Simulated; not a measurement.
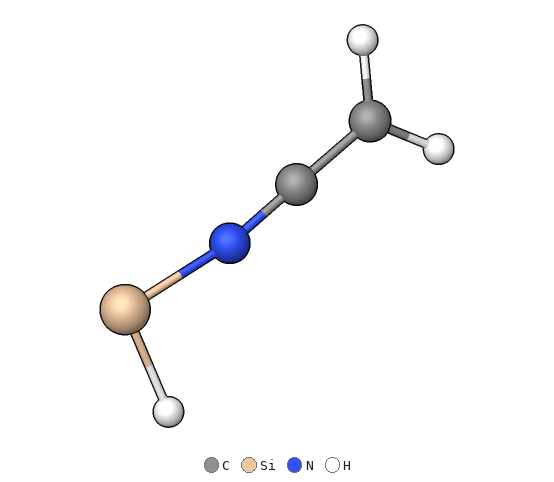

The geometry was computed by an optimisation with PBE0-D4/def2-TZVP. No frequency run is at hand to confirm it as a minimum.

Question: Count the atoms of each element.

Answer: C2H3NSi, 7 atoms: 2 carbon, 3 hydrogen, 1 nitrogen and 1 silicon.

Question: Count the bonded pairs by element.

Answer: 2 C–H, 1 C–C, 1 N–Si, 1 Si–H, 1 C–N. Sticks follow a distance rule.

The parts below concern this one geometry. Atoms keep their numbers from picture to picture.

Dipole moment

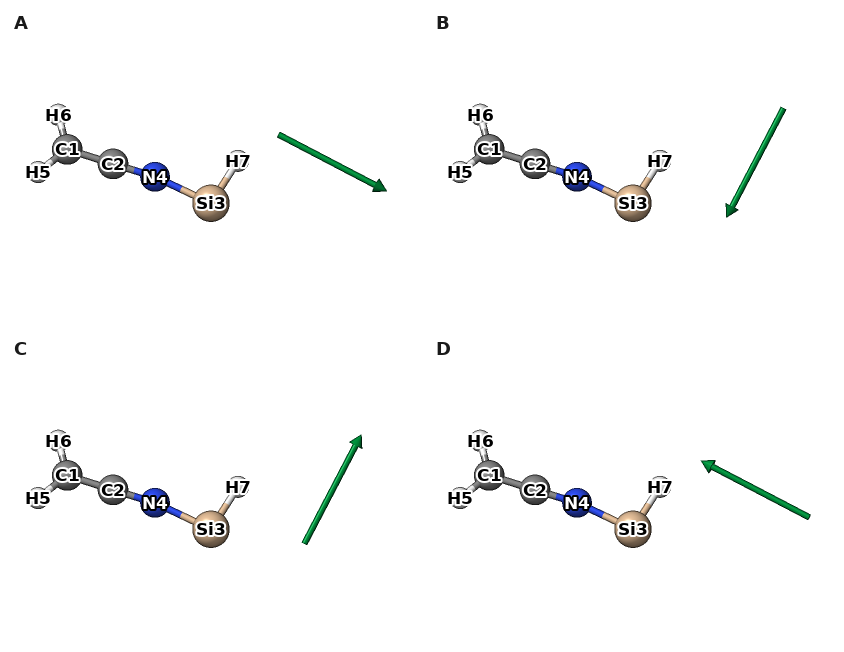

The same molecule four times, each with an arrow. No frequency run is at hand to confirm it as a minimum. Method: RKS PBE0-D4/def2-TZVP.

Question: Which arrow points along the dipole moment, from the negative to the positive end?

Answer: D. The dipole moment is 1.01 D; it points from the side of Si3, H7 to the side of H6 (the outermost atoms at the two ends).

Electronic properties

No frequency run is at hand to confirm it as a minimum. Level of theory: RKS PBE0-D4/def2-TZVPP.

Question: Give the HOMO energy (Kohn–Sham orbital) at this level.

Answer: −6.73 eV.

Question: Give the HOMO–LUMO gap at this level.

Answer: 4.42 eV.

Question: What is the dispersion correction?

Answer: −10.9 kJ/mol.

Charges

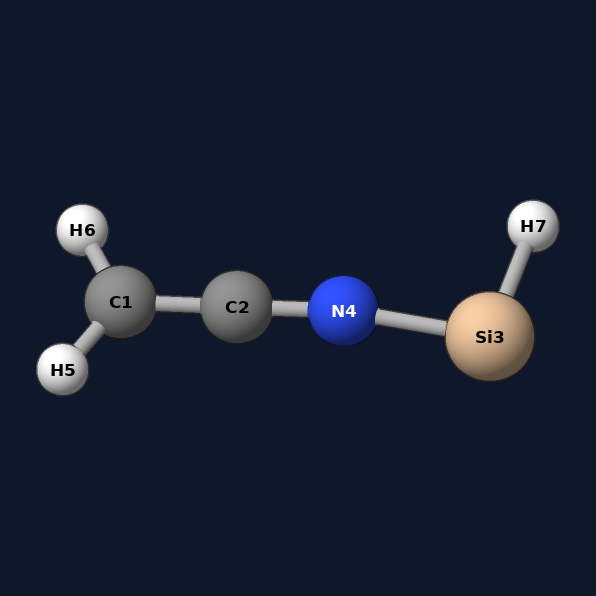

The questions are on Mulliken charges. No frequency run is at hand to confirm it as a minimum. Method: RKS PBE0-D4/def2-TZVP.

Question: Which atom carries the highest charge (most positive or least negative)?

Answer: H6 (0.17 e).

Question: And the lowest?

Answer: C1 (−0.33 e).

Give the Mulliken charges atom by atom.

```
atom  value (e)
  C1      −0.33
  C2       0.08
 Si3       0.09
  N4      −0.14
  H5       0.16
  H6       0.17
  H7      −0.03
```

Mulliken values depend strongly on the basis set and can even reverse the polarity of a bond.

Wall time of the runs with 7 atoms in the input: PBE0-D4/def2-TZVPP, 2.5 s; PBE0-D4/def2-TZVP, 31 s. They ran on 2 threads of Arm Neoverse V1. Launch command: `dft run in.yaml --threads 2 --pin off --events-out ev --progress --plain --max-ram 4352MiB`. This isn't a like-for-like benchmark. The hosts were shared, so the times are rough. The program was a development build.
